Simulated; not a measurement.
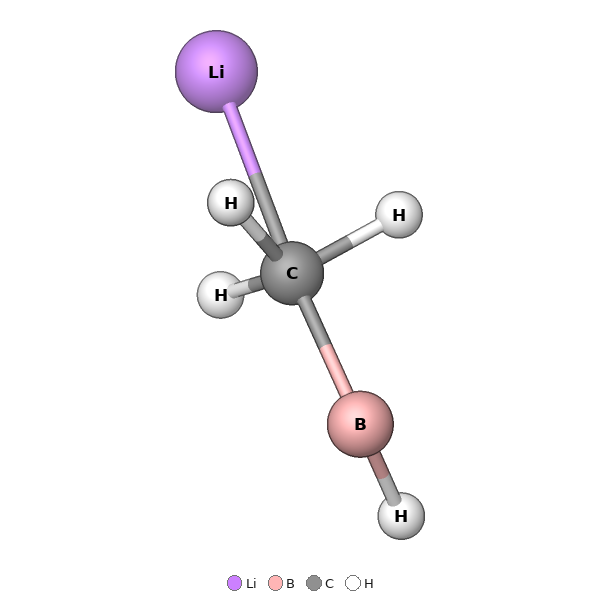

The geometry was computed by an optimisation with PBE0-D4/def2-TZVP. No frequency run is at hand to confirm it as a minimum. Properties computed with RKS PBE0-D4/def2-TZVPP.

Computed properties:

The species is CH4BLi.
- HOMO energy (Kohn–Sham orbital): −3.51 eV
- LUMO energy (Kohn–Sham orbital): −2.36 eV
- HOMO–LUMO gap: 1.15 eV
- dispersion correction: −7.1 kJ/mol

Run time: the PBE0-D4/def2-TZVPP run behind this (7 atoms in its input) took 1.6 s of wall time on 2 threads of Intel Xeon Platinum 8488C. The host was shared, and the program was a development build.
